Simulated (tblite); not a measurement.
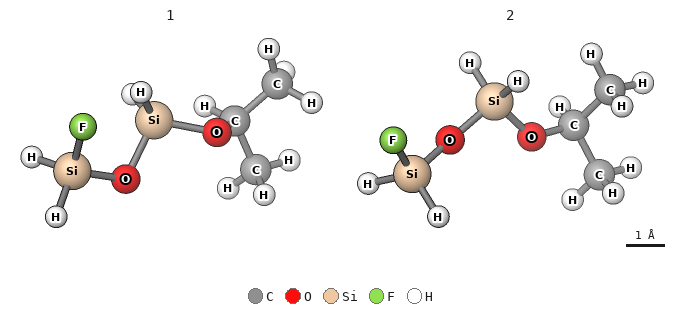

Two geometries of C₃H₁₁FO₂Si₂, drawn at one scale. One is the start of a relaxation, the other its converged end. The picture is a ball-and-stick view, seen at a tilt.

Theory: GFN2-xTB geometry optimisation, gas phase (tblite 0.8.0). 

Which one is relaxed?

Structure 2 is the relaxed one. After 138 geometry steps the energy has fallen by 38.7 kcal/mol. The largest moves after the best rigid fit, 1.13 Å, are those of O and H atoms. By element the largest moves are O 1.13 Å, H 1.12 Å, F 0.89 Å, Si 0.51 Å, C 0.39 Å. Some distances before and after: Si–Si 2.754 → 3.180 Å, O–Si 1.736 → 1.616 Å, O–Si 1.703 → 1.598 Å, F–Si 1.683 → 1.607 Å. Among the angles between lasting bonds that change: Si–O–Si 106.4° → 163.3°, C–O–Si 111.9° → 131.5°, H–Si–H 107.7° → 118.7°. Among other motions, groups turn about O–Si by about 75°, C–O by about 70°, O–Si by about 60°.

Timing: the GFN2-xTB geometry optimisation behind this (19 atoms in its input) needed 1.2 s (wall time) on one thread of Arm Neoverse V1, with a peak memory of 0.18 GiB. The host was shared with other jobs.
